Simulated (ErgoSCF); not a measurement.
# SnO (tin(ii) oxide): CAM-B3LYP/3-21G

What is the vertical ionisation energy of SnO (tin(ii) oxide) at CAM-B3LYP/3-21G? 

The calculation is run with ErgoSCF 3.8.

6 further runs of the same task are left out: 3 that didn't finish, 3 set aside as unsound or not needed.

### Step 1. The molecule

The species is SnO (2 atoms), meant as a singlet with charge 0. SMILES: `[O]=[Sn]`. The shape comes from GFN2-xTB, which is rough for such elements, and wasn't checked as a minimum.

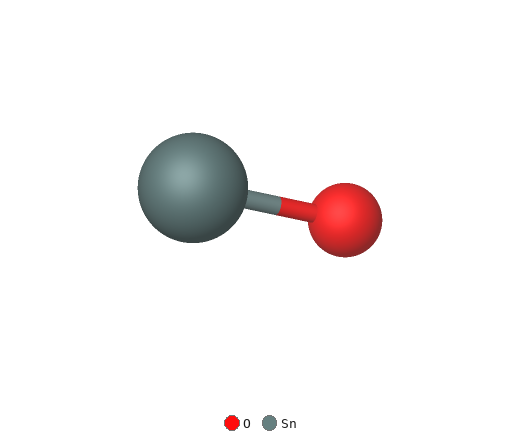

Viewed from a chosen angle; oxygen red, tin teal.

### Step 2. The energy at CAM-B3LYP/3-21G

The input, input.ego:

```
set_nthreads("env")
molecule_inline
O      0.00000000     0.00000000     0.00000000
Sn     0.00000000     0.00000000     3.40827224
EOF
spin_polarization = 0
scf.use_diagonalization = 1
scf.max_number_of_iterations = 80
scf.output_mulliken_pop = 1
basis = "3-21G"
XC.type = "Turbo"
tmpdir = "."
run "Camb3lyp"
```

The basis set 3-21G is read from a file made from the Basis Set Exchange's data (not shown).

Started as:

```
ergo < input.ego
```

Output:

```text
[...]
INSC SCF_general constructor, number of basis functions: 40
[...]
INSC Energy   1 =      -5263.12962548013
[...]
INDE E_LUMO =         -0.02767264181
[...]
INSC Energy  30 =      -6073.80695861800  ( diff      0.000000000010004 )
[...]
RESC CONVERGED after  30 iterations.
RESC FINAL ENERGY:      -6073.80695861800
[...]
INSC SCF: dipole_moment_x [atomic units] =      -0.00000000
INSC SCF: dipole_moment_y [atomic units] =      -0.00000000
INSC SCF: dipole_moment_z [atomic units] =       1.07315671
[...]
```

It took 8.7 s on 1 thread of Arm Neoverse V2, shared host; peak memory 0.26 GiB.

### Step 3. The doublet cation, same level

The input, input.ego:

```
set_nthreads("env")
molecule_inline
O  0.00000000 0.00000000 0.00000000
Sn 0.00000000 0.00000000 3.40827224
EOF
basis = "3-21G"
scf.max_number_of_iterations = 80
tmpdir = "."
spin_polarization = 1
scf.use_diagonalization = 1
charge = 1
scf.output_mulliken_pop = 1
XC.type = "Turbo"
run "Camb3lyp"
```

The basis set 3-21G is read from a file made from the Basis Set Exchange's data (not shown).

Started as:

```
ergo input.ego
```

Output:

```text
[...]
INSC SCF_general constructor, number of basis functions: 40
[...]
INSC Energy   1 =      -5198.04912569019
[...]
INDE E_LUMO =         -0.38446851419
[...]
INSC Energy  23 =      -6073.46008411925  ( diff     -0.000000000014552 )
[...]
RESC CONVERGED after  23 iterations.
RESC FINAL ENERGY:      -6073.46008411925
RESC FINAL <S2> =          0.76563046801
[...]
INSC SCF: dipole_moment_x [atomic units] =       0.00000000
INSC SCF: dipole_moment_y [atomic units] =       0.00000000
INSC SCF: dipole_moment_z [atomic units] =       4.03350083
[...]
```

Run time: 11 s. Hardware: 1 thread of Arm Neoverse V2, shared host; peak memory 0.26 GiB.

### Step 4. Results

At CAM-B3LYP/3-21G:

| quantity | value |
| --- | --- |
| singlet SnO: total energy | -6073.80696 Eh |
| singlet SnO: dipole moment | 2.73 D |
| doublet cation: total energy | -6073.46008 Eh |
| doublet cation: ⟨S²⟩ | 0.766 |
| vertical ionisation energy (to the doublet cation) | 9.439 eV |

In words: The vertical ionisation energy comes to 9.44 eV (218 kcal/mol). Relativity is left out (singlet SnO) although the molecule holds a heavy atom. Relativity is left out (doublet cation) although the molecule holds a heavy atom.
